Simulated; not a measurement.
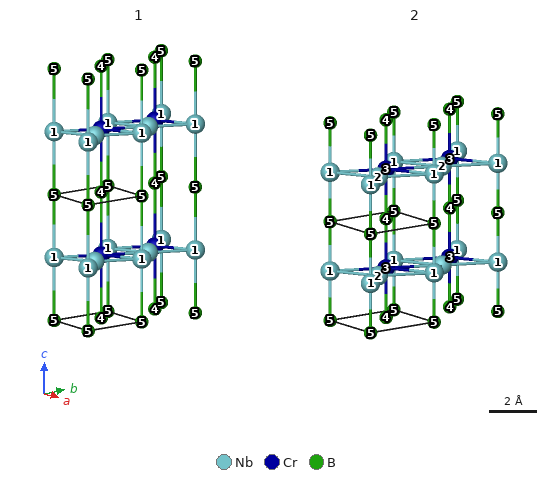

Two geometries of crystalline Nb2CrB2 (a generated structure, set up in P-6m2) (coarse preliminary run), drawn at one scale. One is the start of a relaxation, the other its converged end. A ball-and-stick model of the cell of the calculation, repeated 1 × 2 × 2 with one cell outlined, seen slightly off an axis.

All numbers below come from DFT PBE, scalar-relativistic, plane waves, PAW. (plane-wave cutoff 420 eV; k-point mesh 6 × 6 × 4; occupations gaussian; smearing width 0.1 eV; collinear spin; cell and atoms relaxed; force threshold 0.04 eV/Å; at most 70 steps)

> Which of the two is the end point?

Structure 2 is the relaxed one. The energy falls by 7.189 eV per cell of the calculation in 8 accepted moves (10 points after the start). All forces vanish by symmetry, so only the cell relaxes. Pressure: 43.13 GPa at the start and 0.22 GPa at the end. At 2 points the geometry stayed and the basis and grid were re-selected for the new cell (energy shift of 90.0 meV per cell of the calculation at most each time). No atom moves by more than 0.005 Å relative to the cell. Cell: a = b 3.838 → 4.557 Å (+18.7 %), c 5.517 → 4.329 Å (−21.5 %). Volume +10.6 %. Near-neighbour distances that change, for instance: Nb1–B5 2.758 → 2.165 Å, Cr3–B4 2.758 → 2.165 Å, Nb1–Nb2 2.216 → 2.631 Å, Nb1–Cr3 2.216 → 2.631 Å. The space group stays P-6m2 (No. 187). The program noted that the starting moments weren't kept. The run may lie on a higher electronic state than the lowest, so the end point isn't shown to be the ground-state structure. Cost: 5.2 min on 1 thread of AMD EPYC (Zen 3), with other jobs on the host, peak memory 0.41 GiB.
